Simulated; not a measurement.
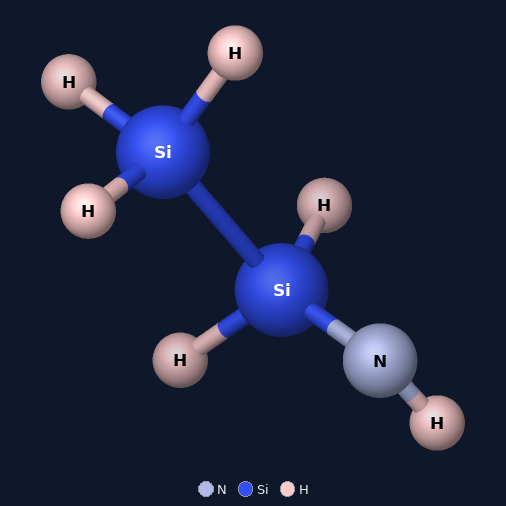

The picture comes from a calculation with the program.

Rendered structure (ball-and-stick style). Every bond is drawn as one stick, whatever its order.

The species has charge −1 and is a spin singlet.

### Count the atoms of each element.

H6NSi2(-), 9 atoms: 6 hydrogen, 1 nitrogen and 2 silicon.

### Give the symmetry (Schoenflies symbol).

Cs.

The PBE0-D4/def2-TZVPD relaxation behind this (9 atoms in its input) needed 25 s of wall time on 2 threads of AMD EPYC 7B13. The host was shared, and the program was a development build.
